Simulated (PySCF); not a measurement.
**Core-level calculation, with input and output: C₄H₁₅OPSi₂**

The run: core-level calculation of C₄H₁₅OPSi₂, SMILES C[Si@@H]1CCC[Si@H]1P.O. Method and program: delta-SCF UKS SCAN, pcX-2 on the ionised atom, pcseg-1 elsewhere, spin-free X2C (PySCF 2.14.0).

Figures and captions count atoms from 1; the log counts them from 0 in places.

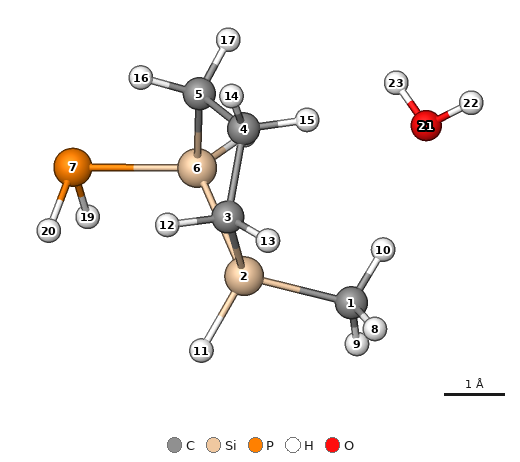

**Figure 1.** The input geometry (ball-and-stick view, seen at a tilt; atoms are numbered from 1 in the order of the input).

Input:
```
{"job": {"kind": "xps", "holes": 2}, "charge": 0, "multiplicity": 1, "parts": [{"atoms": "0-19", "charge": 0, "multiplicity": 1}, {"atoms": "20-22", "charge": 0, "multiplicity": 1}]}
C     -1.591490    -1.592175     0.416660
Si    -0.593668    -0.811268    -0.982584
C     -1.146895     0.985810    -1.376962
C     -0.499850     2.004869    -0.441739
C      1.008441     1.870352    -0.365563
Si     1.535189    -0.011637    -0.384152
P      3.269199    -0.188066    -1.807326
H     -2.652798    -1.448635     0.214678
H     -1.375265    -2.641867     0.494116
H     -1.299896    -1.124433     1.345851
H     -0.837080    -1.624446    -2.164191
H     -0.939379     1.279035    -2.429949
H     -2.230423     1.029597    -1.270987
H     -0.790239     3.019142    -0.709092
H     -0.896373     1.861647     0.572476
H      1.447487     2.417924    -1.177999
H      1.374199     2.319380     0.552085
H      2.152193    -0.377504     0.935332
H      3.579126    -1.574816    -1.536613
H      2.490150    -0.520619    -2.881183
O     -0.411590     0.110012     3.041863
H     -0.965202     0.564928     3.672969
H      0.450397     0.528156     3.074151
```

The first line tells a small driver script what to run in PySCF; the rest is the geometry in Å.

Run on 1 CPU thread, shared host.

Launched with:
```bash
OMP_NUM_THREADS=1 python <driver script> task.json out
```

Log:
```
ground state, core basis on atom 0 (C), 230 functions
  cycle   1  E = -1158.61391709  |g| = 8.98e-01
  cycle   2  E = -1158.36023675  |g| = 1.36e+00
  cycle   3  E = -1158.80089466  |g| = 9.84e-02
  cycle   4  E = -1158.80315412  |g| = 4.67e-02
  cycle   5  E = -1158.80373524  |g| = 1.32e-02
  cycle   6  E = -1158.80378602  |g| = 4.36e-03
  cycle   7  E = -1158.80378790  |g| = 1.49e-03
  cycle   8  E = -1158.80378938  |g| = 4.70e-04
  E(ground) = -1158.90211083 Eh
hole in C 1s of atom 0
  cycle   1  E = -1147.59253566  |g| = 1.51e+00
  cycle   2  E = -1146.67466707  |g| = 1.87e+00
[... 48 cycles left out ...]
  cycle   4  E = -76.47919083  |g| = 1.11e-02
  cycle   5  E = -76.47920433  |g| = 2.41e-03
  cycle   6  E = -76.47920608  |g| = 4.24e-05
  E(ground) = -76.47766351 Eh
hole in O 1s of atom 0
  cycle   1  E = -55.87932206  |g| = 2.20e+00
  cycle   2  E = -55.72459589  |g| = 1.99e+00
  cycle   3  E = -56.62716941  |g| = 2.80e-01
  cycle   4  E = -56.64290563  |g| = 1.85e-02
  cycle   5  E = -56.64298705  |g| = 6.57e-03
  cycle   6  E = -56.64300196  |g| = 1.46e-03
  cycle   7  E = -56.64300351  |g| = 3.21e-04
  E(ion) = -56.64303341 Eh   <S^2> = 0.7610   hole on atom = 1.000   binding energy = 539.728 eV
```

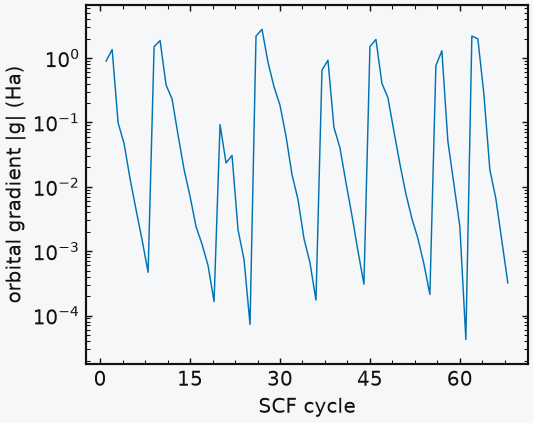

**Figure 2.** Convergence of the self-consistent field: orbital gradient |g| against the SCF cycle. All cycles printed in the log are drawn one after another.

Key numbers:

- outcome: converged
- wall time: 59 s
- peak memory: 0.53 GiB

Hardware used: one thread of Arm Neoverse V2. The machine was shared with other jobs.
